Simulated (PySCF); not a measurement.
## Electronic structure of C3H7N (cyclopropylamine) in real space

```yaml
atoms:
  - { symbol: N, position_ang: [1.4853, 0.5199, 0.3884] }
  - { symbol: C, position_ang: [0.2433, 0.4648, -0.3231] }
  - { symbol: C, position_ang: [-1.0358, 0.2737, 0.4245] }
  - { symbol: C, position_ang: [-0.5434, -0.8103, -0.4951] }
  - { symbol: H, position_ang: [1.4639, -0.1010, 1.1903] }
  - { symbol: H, position_ang: [2.2555, 0.2384, -0.2101] }
  - { symbol: H, position_ang: [0.2393, 1.1632, -1.1525] }
  - { symbol: H, position_ang: [-1.8990, 0.8492, 0.1287] }
  - { symbol: H, position_ang: [-0.9781, 0.0971, 1.4881] }
  - { symbol: H, position_ang: [-1.0690, -0.9799, -1.4221] }
  - { symbol: H, position_ang: [-0.1565, -1.7124, -0.0431] }
```

Geometry: GFN2-xTB.

Computed with PySCF, PBE0/def2-SVPD, SCF density, gas phase.

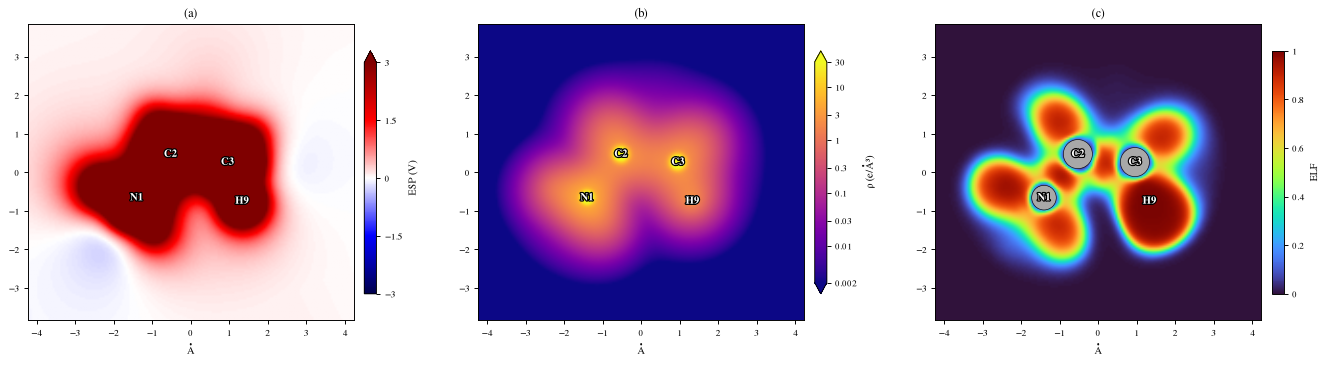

Figure 1. (a) molecular electrostatic potential; (b) total electron density; (c) electron localisation function on the plane of atoms N1, C2 and C3. Grey discs cover the atomic cores in the ELF map.

**What does the map show?**

- Atoms in the plane: N, C and H.
- C–N (1.43 Å): ρ at the midpoint is about 2 e/Å³; the ELF peaks at about 0.95 between the atoms, as expected for a covalent bond.
- C–C (1.49 Å): ρ is about 1.6 e/Å³ halfway; the ELF peaks at about 0.90 between the atoms: a shared electron pair.
- C–H (1.08 Å): ρ is about 2 e/Å³ halfway; the ELF climbs to about 1 towards the hydrogen, as it does in any bond to H (an ordinary covalent bond to hydrogen).
- The potential has no marked negative region in this plane.

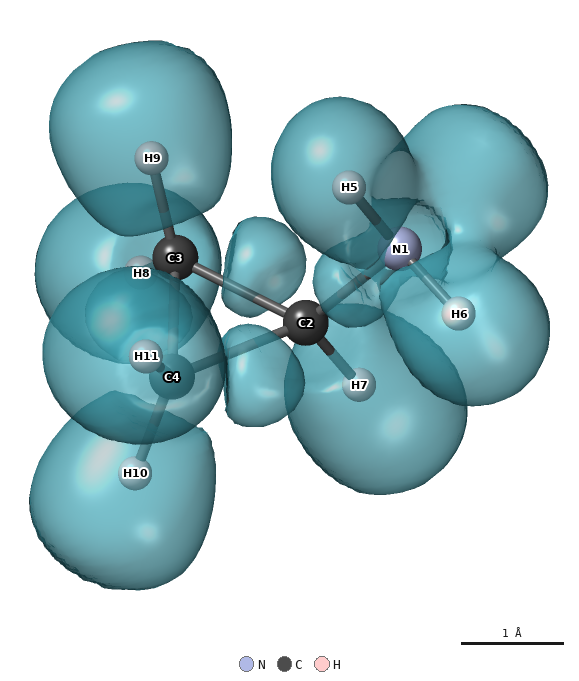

Figure 2. Isosurface of the electron localisation function at 0.75 (cyan), seen at a tilt. Only the valence region is drawn (cores and ρ < 0.01 e/Å³ removed).

**Identify the bonds, lone pairs and shells in this picture.**

At this value the surface marks out three regions between bonded C–C atoms (shared pairs), five regions around hydrogen nuclei and one joined region spread over several atoms (H, N), in which their bonds and any lone pairs are merged.

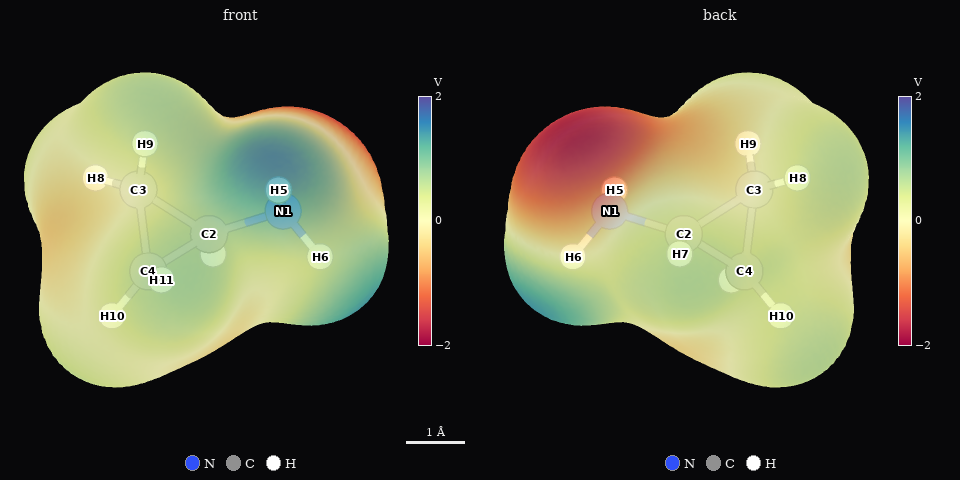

Figure 3. The electrostatic potential painted on the density surface at 0.002 e/bohr³, seen from the front and from behind; red is negative and blue positive.

**Where is the surface potential most negative and most positive?**

The most negative region (about −1.8 V) lies over N1, the most positive (about +1.4 V) over H5 and H6. N1 is a likely acceptor of a hydrogen bond.

**How polar is the molecule by this calculation?**

Its dipole moment is 1.18 D.

Time and hardware: the TDDFT PBE0/def2-SVPD run behind this (11 atoms in its input) took 8 s of wall time on one thread of Arm Neoverse V2, with a peak memory of 0.57 GiB. The host was shared with other jobs.
